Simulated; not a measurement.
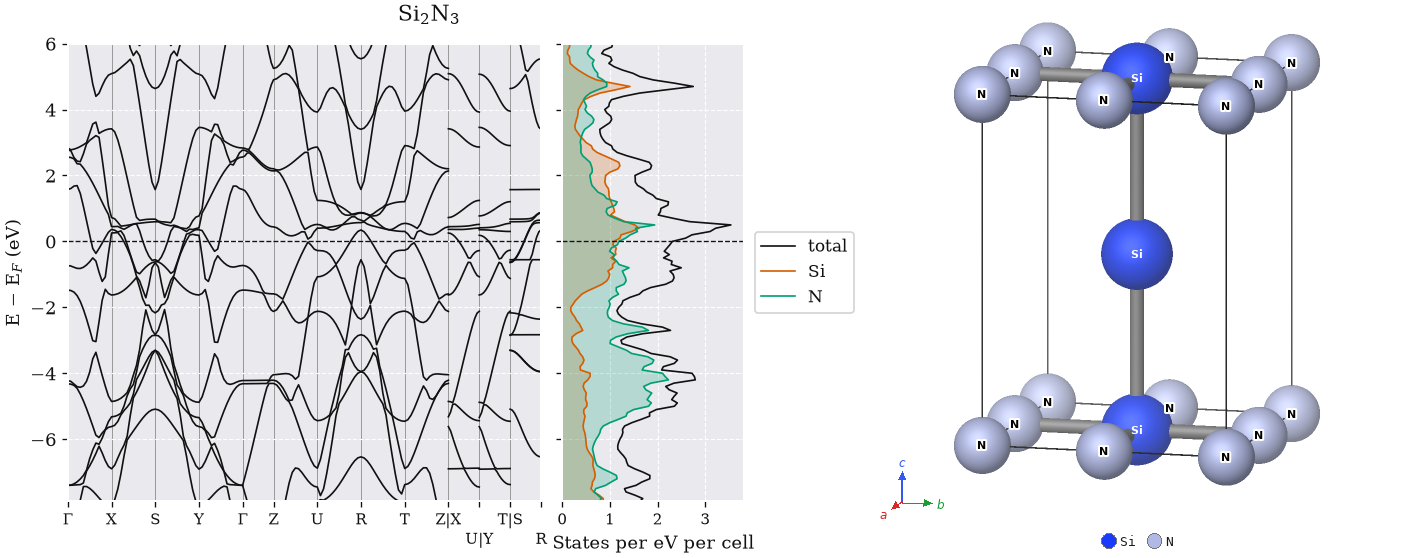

Band structure and density of states, beside the structure. Energies are counted from the Fermi level. The partial curves are projected on Löwdin-orthogonalised atomic shells.

System: Si₂N₃, space group Pmmm (No. 47), 5 atoms in the cell.

Method: DFT PBE, scalar-relativistic, plane waves, PAW, no spin polarisation, 12×10×8 k mesh, 420 eV cutoff, Gaussian smearing of 0.1 eV.

**Metal, semiconductor or insulator?**

A metal: 3 bands cross the Fermi level along this path.

**What is the density of states at the Fermi level?**

The density of states at the Fermi level is about 2.4 per eV and cell (mean within 0.25 eV), or 0.48 per atom.

The structure is an invented one, so it need not be a known or stable phase. The electron count is odd and the run has no spin polarisation, so a magnetic state may lie lower. The starting guess was a poor one.

Cost: the PBE single point behind this (5 atoms in its input) took 69 s on one thread of Arm Neoverse V2, with a peak memory of 0.56 GiB. The host was shared, so the time is rough. The program was a development build.
